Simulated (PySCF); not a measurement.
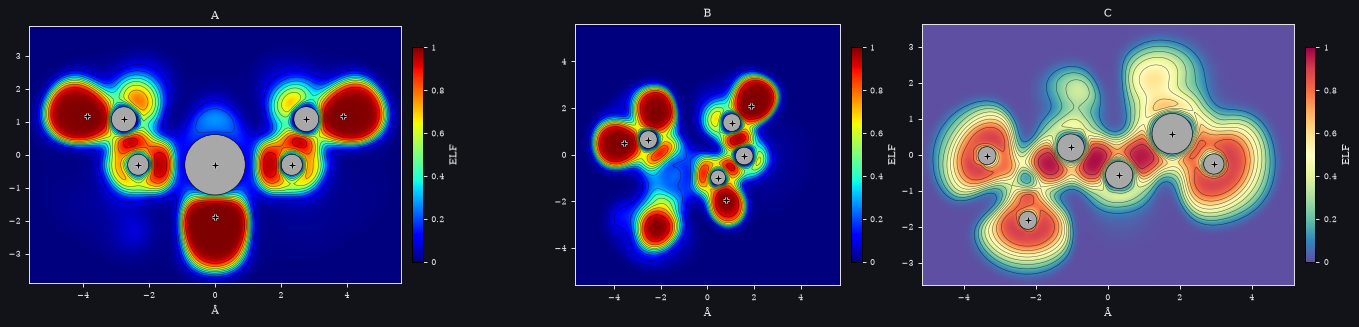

The electron localisation function of 3 systems, each on a plane through atoms (crosses mark nuclei in the plane; grey discs cover the cores).

Computed with PySCF, B3LYP/def2-SVPD, SCF density, gas phase.

System 1: C6H21GaN2 (Ga(NMe3)2H3), the plane of atoms N2, C5 and H14. Geometry: PBE0-D3(BJ)/def2-SVP.

```tsv
atom	x (Å)	y (Å)	z (Å)
Ga	-0.0038	-0.0064	-0.0018
N	-0.0027	-0.0053	2.3264
C	0.6402	1.2240	2.7576
C	-1.3881	-0.0608	2.7606
C	0.7379	-1.1759	2.7645
H	0.6823	1.3029	3.8624
H	0.0871	2.0863	2.3589
H	1.6642	1.2619	2.3591
H	-1.9335	0.8049	2.3588
H	-1.8588	-0.9731	2.3678
H	-1.4745	-0.0583	3.8656
H	0.2597	-2.0830	2.3679
H	1.7629	-1.1303	2.3701
H	0.7810	-1.2473	3.8697
N	0.0082	0.0011	-2.3307
C	0.7658	1.1647	-2.7574
C	0.6384	-1.2334	-2.7655
C	-1.3741	0.0763	-2.7707
H	0.8155	1.2430	-3.8619
H	1.7882	1.1035	-2.3583
H	0.2970	2.0750	-2.3570
H	1.6593	-1.2871	-2.3611
H	0.0721	-2.0916	-2.3765
H	0.6862	-1.3058	-3.8705
H	-1.9339	-0.7818	-2.3722
H	-1.8340	0.9948	-2.3796
H	-1.4560	0.0758	-3.8761
H	1.5928	-0.0183	0.0014
H	-0.7931	1.3815	-0.0028
H	-0.8159	-1.3807	-0.0060
```

System 2: C3HF7O3S (SMILES O=S(=O)(O)C(F)(F)C(F)(F)C(F)(F)F), the plane of atoms S2, C5 and C8. Geometry: PBE0-D3(BJ)/def2-SVP.

```xyz
15

O    -2.8026   -1.4586    0.1934
S    -2.0618   -0.3239   -0.2831
O    -2.2293    0.2671   -1.5908
O    -2.1835    0.8120    0.8433
C    -0.2582   -0.7713   -0.1011
F    -0.0050   -0.9256    1.1961
F    -0.0789   -1.9229   -0.7346
C     0.6851    0.2959   -0.7051
F     0.2407    1.5212   -0.3554
F     0.6746    0.1872   -2.0273
C     2.1496    0.1830   -0.2093
F     2.2400    0.5949    1.0433
F     2.5614   -1.0730   -0.2896
F     2.9198    0.9410   -0.9702
H    -1.8748    1.6550    0.4712
```

System 3: C7H19NSn (SnMe3(NHtBu)), the plane of atoms C15, C16 and H20. Geometry: PBE0-D3(BJ)/def2-SVP; core potentials replace the inner electrons of Sn.

```xyz
28

Sn    0.6125    0.8670    1.0765
C     0.2514    0.8827    3.1968
H    -0.8058    1.0994    3.4081
H     0.8693    1.6539    3.6795
H     0.5080   -0.0940    3.6318
C     2.7063    0.6292    0.6469
H     2.9208    0.8875   -0.3996
H     2.9933   -0.4176    0.8204
H     3.3075    1.2767    1.3018
C    -0.1371    2.6829    0.1762
H    -1.2334    2.7195    0.2508
H     0.1470    2.7398   -0.8845
H     0.2812    3.5570    0.6975
N    -0.3624   -0.8258    0.4423
C    -0.7237   -1.1369   -0.9338
C     0.4431   -0.7709   -1.8496
C    -0.9806   -2.6448   -1.0289
C    -1.9810   -0.3790   -1.3851
H    -1.1090   -1.0949    1.0796
H     0.2308   -1.0532   -2.8914
H     0.6329    0.3158   -1.8393
H     1.3622   -1.2840   -1.5286
H    -0.0861   -3.2008   -0.7123
H    -1.2467   -2.9491   -2.0537
H    -1.8118   -2.9368   -0.3662
H    -1.8138    0.7087   -1.3440
H    -2.8292   -0.6144   -0.7220
H    -2.2759   -0.6409   -2.4146
```

Question: Match each panel to its system.

Answer: Panel A is system 1, C6H21GaN2: the plane holds Ga, N, C and H. C–N (1.45 Å): the ELF peaks at about 0.95 between the atoms (a shared electron pair). Panel B is system 3, C7H19NSn: the plane holds C, H and N. C–N (1.46 Å): the ELF peaks at about 0.95 between the atoms, as expected for a covalent bond. Panel C is system 2, C3HF7O3S: the plane holds O, S, C and F. S–O (1.44 Å): the ELF peaks at about 0.80 between the atoms; a short, strongly polar bond.

Timing: 3 timed runs behind this (TDDFT B3LYP/def2-SVPD; inputs of 15 to 30 atoms) took 81 s to 1.7 min of wall time each, on 2 threads of Intel Xeon 6975P-C. The hosts were shared with other jobs.
